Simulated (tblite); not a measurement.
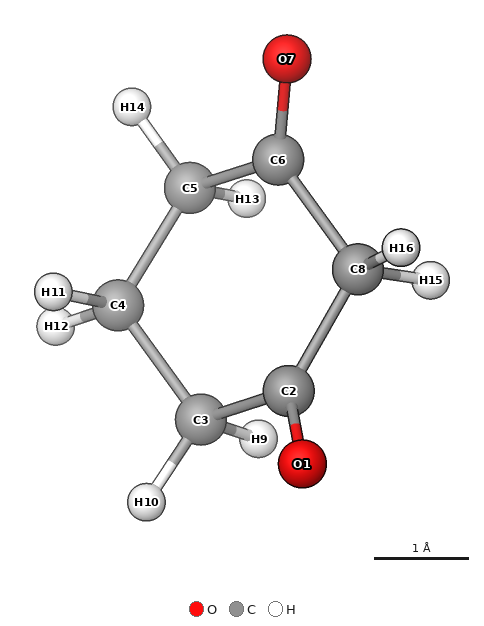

Fig. 1: The structure as given in the input (ball-and-stick view, seen at a tilt; atoms are numbered from 1 in the order of the input). Bond lengths as drawn: C–C 1.50 to 1.55 Å, C–H 1.08 to 1.12 Å and C–O 1.21 to 1.24 Å.

**C₆H₈O₂ (charge +1): geometry relaxation (part 1 of 3)**

The run: geometry relaxation of C₆H₈O₂, charge +1, multiplicity 2, SMILES O=C1CCCC(=[O+])C1. Method and program: GFN2-xTB geometry optimisation, gas phase (tblite 0.8.0).

## The program's output
```
step      E/eV     max force
  0    -667.44458    3.810
  1    -667.51076    4.669
  2    -667.66243    0.584
  3    -667.67800    0.325
  4    -667.69296    0.330
  5    -667.69871    0.384
  6    -667.70498    0.300
  7    -667.70666    0.081
  8    -667.70718    0.048
  9    -667.70759    0.043
 10    -667.70779    0.043
 11    -667.70792    0.031
 12    -667.70801    0.029
 13    -667.70807    0.025
 14    -667.70812    0.020
 15    -667.70816    0.020
 16    -667.70821    0.020
 17    -667.70825    0.015
 18    -667.70828    0.014
 19    -667.70831    0.013
 20    -667.70833    0.014
 21    -667.70835    0.011
 22    -667.70838    0.011
 23    -667.70840    0.013
 24    -667.70842    0.016
 25    -667.70844    0.017
 26    -667.70847    0.015
 27    -667.70850    0.015
 28    -667.70852    0.014
 29    -667.70855    0.018
 30    -667.70860    0.022
 31    -667.70867    0.025
 32    -667.70874    0.026
 33    -667.70880    0.026
 34    -667.70885    0.020
 35    -667.70890    0.018
 36    -667.70894    0.017
 37    -667.70896    0.011
 38    -667.70898    0.009
```

## Trajectory as extended XYZ (Å, eV, eV/Å), 39 frames, from step=0 to step=38
```
16
Properties=species:S:1:pos:R:3:forces:R:3 step=0 energy=-667.44458
O     2.5304   -0.4601    0.8347   -2.8830   0.3190  -1.6030
C     1.4637   -0.2558    0.2401    3.3140  -0.1060   1.8770
C     0.4877   -1.3681   -0.0147   -1.2050   0.1040  -0.6570
C    -0.9414   -0.9283    0.3789    0.5350  -0.6110   1.0540
C    -1.3718    0.3606   -0.2527   -0.0850  -0.2100  -0.7780
C    -0.3900    1.4740    0.0004    0.4930   1.9680   0.7790
O    -0.7044    2.5760    0.3797    0.1200  -1.5900  -0.5910
C     1.0882    1.1235   -0.2318   -0.8240  -0.5640  -0.7430
H     0.4978   -1.5686   -1.1064    0.1810   0.0800   0.3500
H     0.7968   -2.2738    0.5016    0.0290   0.0120   0.1170
H    -0.9805   -0.8279    1.4889   -0.0590  -0.1200  -0.4650
H    -1.6629   -1.7476    0.1517    0.3850   0.4110  -0.0210
H    -1.4283    0.2255   -1.3433    0.1140   0.1650  -0.0090
H    -2.3515    0.6973    0.0646   -0.2380  -0.0040   0.2930
H     1.2045    1.1157   -1.3345    0.0920   0.1140   0.2920
H     1.7336    1.8839    0.2028    0.0310   0.0310   0.1060
16
Properties=species:S:1:pos:R:3:forces:R:3 step=1 energy=-667.51076
O     2.4892   -0.4555    0.8118    3.9420  -1.1520   2.2220
C     1.5110   -0.2573    0.2669   -3.8280   1.2570  -2.1220
C     0.4705   -1.3667   -0.0241   -0.6040  -0.1850  -0.0020
C    -0.9337   -0.9370    0.3940    0.3670   0.1870   0.1500
C    -1.3731    0.3576   -0.2638   -0.0750  -0.3410  -0.0040
C    -0.3830    1.5021    0.0115    1.3800  -2.1330  -0.6940
O    -0.7027    2.5533    0.3713   -1.1280   2.2580   0.7840
C     1.0764    1.1155   -0.2424   -0.2390  -0.1670  -0.2100
H     0.5004   -1.5674   -1.1014    0.1400   0.1260   0.0460
H     0.7972   -2.2737    0.5033   -0.0940   0.2320  -0.0470
H    -0.9813   -0.8296    1.4823   -0.0350  -0.0790   0.0540
H    -1.6573   -1.7417    0.1514    0.2650   0.2480  -0.0380
H    -1.4267    0.2279   -1.3434    0.1390   0.1230  -0.2390
H    -2.3549    0.6972    0.0688   -0.0150  -0.0790   0.1710
H     1.2058    1.1173   -1.3303    0.0560  -0.0030   0.0130
H     1.7340    1.8844    0.2043   -0.2720  -0.2930  -0.0840
16
Properties=species:S:1:pos:R:3:forces:R:3 step=2 energy=-667.66243
O     2.5123   -0.4633    0.8249   -0.4880  -0.2020  -0.2450
C     1.4895   -0.2483    0.2551    0.4950   0.0690   0.3020
C     0.4638   -1.3678   -0.0254   -0.2320  -0.0980   0.1270
C    -0.9300   -0.9368    0.3971    0.1280   0.2020  -0.0100
C    -1.3738    0.3548   -0.2653   -0.0160  -0.2130   0.1070
C    -0.3720    1.4903    0.0079    0.2290   0.3640   0.1270
O    -0.7107    2.5667    0.3759   -0.2680  -0.3040  -0.0880
C     1.0731    1.1132   -0.2454   -0.0350  -0.0180  -0.0310
H     0.5018   -1.5664   -1.1004    0.1010   0.0840  -0.0360
H     0.7966   -2.2720    0.5032   -0.0900   0.2280  -0.0510
H    -0.9817   -0.8304    1.4818   -0.0260  -0.0660   0.1580
H    -1.6547   -1.7391    0.1511    0.2330   0.2160  -0.0230
H    -1.4254    0.2291   -1.3452    0.1200   0.0990  -0.2430
H    -2.3554    0.6966    0.0706    0.0410  -0.0840   0.1430
H     1.2064    1.1175   -1.3297    0.0760   0.0220  -0.1220
H     1.7321    1.8823    0.2039   -0.2680  -0.3010  -0.1160
16
Properties=species:S:1:pos:R:3:forces:R:3 step=3 energy=-667.67800
O     2.5098   -0.4674    0.8238   -0.1830  -0.2280  -0.0840
C     1.4925   -0.2458    0.2571    0.1260   0.0040   0.1210
C     0.4593   -1.3693   -0.0240   -0.0770   0.0470   0.0120
C    -0.9276   -0.9342    0.3977    0.0580   0.1480   0.0710
C    -1.3741    0.3514   -0.2642    0.0270  -0.0670  -0.0170
C    -0.3669    1.4932    0.0090    0.0610   0.1770   0.0730
O    -0.7157    2.5649    0.3755   -0.2520  -0.1980  -0.0550
C     1.0720    1.1125   -0.2464   -0.0120  -0.0470  -0.0770
H     0.5034   -1.5650   -1.1006    0.0830   0.0880   0.0040
H     0.7953   -2.2686    0.5025   -0.0700   0.1290   0.0080
H    -0.9821   -0.8314    1.4837   -0.0190  -0.0560   0.1270
H    -1.6510   -1.7357    0.1507    0.1910   0.1790  -0.0260
H    -1.4236    0.2306   -1.3487    0.1170   0.1030  -0.1140
H    -2.3550    0.6954    0.0728    0.0600  -0.0900   0.1290
H     1.2075    1.1178   -1.3312    0.0680   0.0120  -0.1020
H     1.7282    1.8779    0.2023   -0.1760  -0.2010  -0.0700
16
Properties=species:S:1:pos:R:3:forces:R:3 step=4 energy=-667.69296
O     2.5064   -0.4785    0.8228    0.0500  -0.1760   0.0350
C     1.4946   -0.2426    0.2602   -0.1850  -0.1460  -0.0520
C     0.4529   -1.3686   -0.0235    0.1500   0.1640  -0.0340
C    -0.9236   -0.9282    0.4014   -0.0160   0.0800   0.0860
C    -1.3736    0.3469   -0.2649    0.0580   0.1310  -0.0750
C    -0.3600    1.4987    0.0115   -0.1490  -0.2780  -0.0970
O    -0.7281    2.5597    0.3742   -0.2240   0.1340   0.0560
C     1.0700    1.1098   -0.2504    0.0020  -0.0550  -0.0840
H     0.5073   -1.5612   -1.1003    0.0390   0.0850   0.0110
H     0.7922   -2.2624    0.5025   -0.0490   0.0240   0.0570
H    -0.9830   -0.8340    1.4886   -0.0030  -0.0170   0.0980
H    -1.6423   -1.7275    0.1496    0.0850   0.0810  -0.0370
H    -1.4185    0.2351   -1.3545    0.1020   0.0860   0.0320
H    -2.3530    0.6917    0.0787    0.0910  -0.0890   0.0760
H     1.2104    1.1185   -1.3350    0.0470  -0.0080  -0.0820
H     1.7201    1.8687    0.1991    0.0020  -0.0150   0.0090
16
Properties=species:S:1:pos:R:3:forces:R:3 step=5 energy=-667.69871
O     2.5038   -0.4855    0.8218    0.2180  -0.1540   0.1250
C     1.4947   -0.2439    0.2618   -0.3250  -0.1140  -0.1690
C     0.4524   -1.3661   -0.0233    0.1380   0.1390  -0.0290
C    -0.9220   -0.9242    0.4039    0.0030   0.0330   0.0680
C    -1.3725    0.3469   -0.2660    0.0560   0.1500  -0.0560
C    -0.3594    1.4972    0.0112   -0.2900   0.0030  -0.0240
O    -0.7367    2.5592    0.3744   -0.0510  -0.1540  -0.0420
C     1.0692    1.1080   -0.2532   -0.0160  -0.0470  -0.0630
H     0.5095   -1.5582   -1.1001    0.0190   0.0820   0.0150
H     0.7901   -2.2592    0.5032   -0.0380  -0.0070   0.0630
H    -0.9835   -0.8353    1.4924    0.0040   0.0070   0.0610
H    -1.6372   -1.7227    0.1485    0.0330   0.0320  -0.0420
H    -1.4148    0.2383   -1.3568    0.0820   0.0670   0.0660
H    -2.3507    0.6887    0.0823    0.0700  -0.0690   0.0480
H     1.2124    1.1186   -1.3381    0.0370  -0.0200  -0.0560
H     1.7166    1.8645    0.1979    0.0610   0.0500   0.0350
16
Properties=species:S:1:pos:R:3:forces:R:3 step=6 energy=-667.70498
O     2.5022   -0.4987    0.8217   -0.0120  -0.0060  -0.0070
C     1.4908   -0.2479    0.2618   -0.0030  -0.0770  -0.0660
C     0.4537   -1.3605   -0.0229    0.0460   0.0270  -0.0090
C    -0.9193   -0.9174    0.4084    0.0280  -0.0250   0.0240
C    -1.3701    0.3490   -0.2678    0.0250   0.0560  -0.0070
C    -0.3642    1.4978    0.0110   -0.0920  -0.2420  -0.1510
O    -0.7499    2.5529    0.3731   -0.0470   0.1560   0.0610
C     1.0677    1.1046   -0.2581   -0.0550  -0.0090  -0.0120
H     0.5133   -1.5522   -1.0999   -0.0120   0.0690   0.0200
H     0.7860   -2.2540    0.5053   -0.0180  -0.0390   0.0540
H    -0.9841   -0.8371    1.4993    0.0170   0.0460  -0.0200
H    -1.6290   -1.7149    0.1461   -0.0370  -0.0320  -0.0440
H    -1.4076    0.2444   -1.3595    0.0480   0.0340   0.0940
H    -2.3461    0.6830    0.0887    0.0010  -0.0230   0.0050
H     1.2162    1.1185   -1.3438    0.0070  -0.0330   0.0070
H     1.7122    1.8588    0.1964    0.1050   0.0980   0.0510
16
Properties=species:S:1:pos:R:3:forces:R:3 step=7 energy=-667.70666
O     2.5016   -0.4994    0.8214    0.0170  -0.0130   0.0040
C     1.4905   -0.2499    0.2608    0.0010   0.0100  -0.0620
C     0.4552   -1.3595   -0.0229   -0.0150  -0.0350   0.0140
C    -0.9189   -0.9174    0.4089    0.0180  -0.0250  -0.0080
C    -1.3694    0.3505   -0.2679   -0.0040  -0.0150   0.0330
C    -0.3673    1.4950    0.0089   -0.0590   0.0340  -0.0430
O    -0.7507    2.5537    0.3735    0.0180  -0.0600  -0.0190
C     1.0670    1.1044   -0.2584   -0.0130   0.0220   0.0150
H     0.5132   -1.5508   -1.0997   -0.0100   0.0590   0.0090
H     0.7855   -2.2544    0.5063   -0.0200  -0.0160   0.0330
H    -0.9838   -0.8364    1.4995    0.0170   0.0420  -0.0190
H    -1.6293   -1.7152    0.1452   -0.0150  -0.0100  -0.0330
H    -1.4064    0.2452   -1.3580    0.0370   0.0230   0.0430
H    -2.3456    0.6823    0.0891   -0.0140  -0.0160   0.0050
H     1.2165    1.1179   -1.3442    0.0060  -0.0300   0.0140
H     1.7139    1.8603    0.1973    0.0350   0.0300   0.0150
16
Properties=species:S:1:pos:R:3:forces:R:3 step=8 energy=-667.70718
O     2.5016   -0.4995    0.8214   -0.0070  -0.0080  -0.0170
C     1.4906   -0.2503    0.2596    0.0240   0.0230  -0.0230
C     0.4554   -1.3599   -0.0227   -0.0210  -0.0320   0.0130
C    -0.9187   -0.9179    0.4087    0.0030  -0.0190  -0.0090
C    -1.3694    0.3507   -0.2673   -0.0110  -0.0320   0.0300
C    -0.3690    1.4945    0.0075   -0.0030   0.0400  -0.0140
O    -0.7505    2.5533    0.3735    0.0010  -0.0400  -0.0200
C     1.0667    1.1048   -0.2582    0.0060   0.0200   0.0100
H     0.5130   -1.5496   -1.0995   -0.0070   0.0470   0.0020
H     0.7851   -2.2549    0.5071   -0.0170  -0.0110   0.0250
H    -0.9834   -0.8355    1.4992    0.0140   0.0330  -0.0150
H    -1.6298   -1.7156    0.1445   -0.0030   0.0000  -0.0250
H    -1.4057    0.2457   -1.3568    0.0300   0.0160   0.0190
H    -2.3458    0.6820    0.0891   -0.0190  -0.0170   0.0080
H     1.2166    1.1173   -1.3439    0.0070  -0.0230   0.0150
H     1.7150    1.8613    0.1977    0.0030   0.0030   0.0000
16
Properties=species:S:1:pos:R:3:forces:R:3 step=9 energy=-667.70759
O     2.5015   -0.5003    0.8209   -0.0130   0.0000  -0.0320
C     1.4910   -0.2502    0.2582    0.0200   0.0180   0.0150
C     0.4552   -1.3606   -0.0223   -0.0090  -0.0110   0.0090
C    -0.9183   -0.9185    0.4087   -0.0120  -0.0100  -0.0060
C    -1.3695    0.3502   -0.2663   -0.0110  -0.0260   0.0170
C    -0.3702    1.4944    0.0060    0.0350   0.0200   0.0160
O    -0.7511    2.5526    0.3731   -0.0130  -0.0040  -0.0180
C     1.0665    1.1054   -0.2580    0.0180   0.0100   0.0040
H     0.5128   -1.5474   -1.0993   -0.0060   0.0270  -0.0060
H     0.7843   -2.2553    0.5083   -0.0130  -0.0080   0.0140
H    -0.9828   -0.8342    1.4988    0.0100   0.0200  -0.0080
H    -1.6299   -1.7155    0.1433    0.0010   0.0010  -0.0150
H    -1.4041    0.2467   -1.3555    0.0180   0.0070  -0.0010
H    -2.3462    0.6810    0.0896   -0.0170  -0.0180   0.0090
H     1.2170    1.1162   -1.3436    0.0080  -0.0140   0.0100
H     1.7157    1.8619    0.1981   -0.0160  -0.0100  -0.0080
16
Properties=species:S:1:pos:R:3:forces:R:3 step=10 energy=-667.70779
O     2.5013   -0.5012    0.8202    0.0010   0.0050  -0.0290
C     1.4913   -0.2499    0.2576    0.0020   0.0050   0.0260
C     0.4549   -1.3610   -0.0219    0.0010   0.0040   0.0040
C    -0.9182   -0.9188    0.4088   -0.0140  -0.0040  -0.0030
C    -1.3696    0.3495   -0.2656   -0.0050  -0.0070   0.0040
C    -0.3704    1.4945    0.0054    0.0340   0.0010   0.0270
O    -0.7521    2.5521    0.3726   -0.0130   0.0130  -0.0170
C     1.0666    1.1057   -0.2580    0.0140   0.0000   0.0020
H     0.5126   -1.5455   -1.0992   -0.0060   0.0140  -0.0060
H     0.7835   -2.2556    0.5094   -0.0090  -0.0050   0.0050
H    -0.9823   -0.8331    1.4986    0.0060   0.0110  -0.0030
H    -1.6297   -1.7153    0.1423   -0.0030  -0.0050  -0.0080
H    -1.4027    0.2475   -1.3549    0.0090   0.0010  -0.0060
H    -2.3466    0.6801    0.0902   -0.0120  -0.0180   0.0060
H     1.2175    1.1154   -1.3434    0.0090  -0.0080   0.0030
H     1.7158    1.8620    0.1981   -0.0140  -0.0050  -0.0070
16
Properties=species:S:1:pos:R:3:forces:R:3 step=11 energy=-667.70792
O     2.5014   -0.5018    0.8192    0.0170   0.0060  -0.0200
C     1.4913   -0.2497    0.2576   -0.0120  -0.0070   0.0230
C     0.4547   -1.3611   -0.0216    0.0040   0.0110   0.0010
C    -0.9183   -0.9191    0.4088   -0.0090   0.0000  -0.0010
C    -1.3697    0.3490   -0.2651    0.0020   0.0080  -0.0040
C    -0.3699    1.4946    0.0055    0.0150  -0.0090   0.0250
O    -0.7530    2.5519    0.3720   -0.0060   0.0180  -0.0150
C     1.0668    1.1059   -0.2581    0.0030  -0.0070   0.0030
H     0.5125   -1.5439   -1.0993   -0.0040   0.0050  -0.0020
H     0.7827   -2.2558    0.5101   -0.0070  -0.0010  -0.0040
H    -0.9819   -0.8322    1.4985    0.0010   0.0030   0.0010
H    -1.6296   -1.7152    0.1414   -0.0060  -0.0090  -0.0020
H    -1.4016    0.2481   -1.3546    0.0030  -0.0010  -0.0050
H    -2.3471    0.6790    0.0908   -0.0060  -0.0160   0.0020
H     1.2180    1.1147   -1.3433    0.0080  -0.0050  -0.0010
H     1.7155    1.8619    0.1980   -0.0050   0.0040  -0.0030
16
Properties=species:S:1:pos:R:3:forces:R:3 step=12 energy=-667.70801
O     2.5018   -0.5020    0.8182    0.0260   0.0050  -0.0110
C     1.4911   -0.2497    0.2580   -0.0130  -0.0120   0.0130
C     0.4546   -1.3611   -0.0214    0.0010   0.0110   0.0000
C    -0.9185   -0.9193    0.4088   -0.0040   0.0030   0.0010
C    -1.3698    0.3488   -0.2648    0.0050   0.0130  -0.0060
C    -0.3694    1.4947    0.0061   -0.0040  -0.0100   0.0140
O    -0.7537    2.5520    0.3712    0.0020   0.0150  -0.0120
C     1.0670    1.1059   -0.2580   -0.0070  -0.0080   0.0060
H     0.5123   -1.5427   -1.0993   -0.0030   0.0010   0.0030
H     0.7821   -2.2560    0.5106   -0.0050   0.0030  -0.0100
H    -0.9816   -0.8316    1.4984   -0.0030  -0.0030   0.0020
H    -1.6296   -1.7154    0.1408   -0.0050  -0.0080   0.0020
H    -1.4008    0.2485   -1.3544    0.0000  -0.0010  -0.0020
H    -2.3475    0.6780    0.0912    0.0000  -0.0120  -0.0010
H     1.2185    1.1141   -1.3432    0.0060  -0.0030   0.0000
H     1.7153    1.8620    0.1979    0.0030   0.0080   0.0000
```

Time and hardware: the GFN2-xTB geometry optimisation behind this (16 atoms in its input) took 0.24 s of wall time on one thread of Arm Neoverse V1. The host was shared with other jobs.
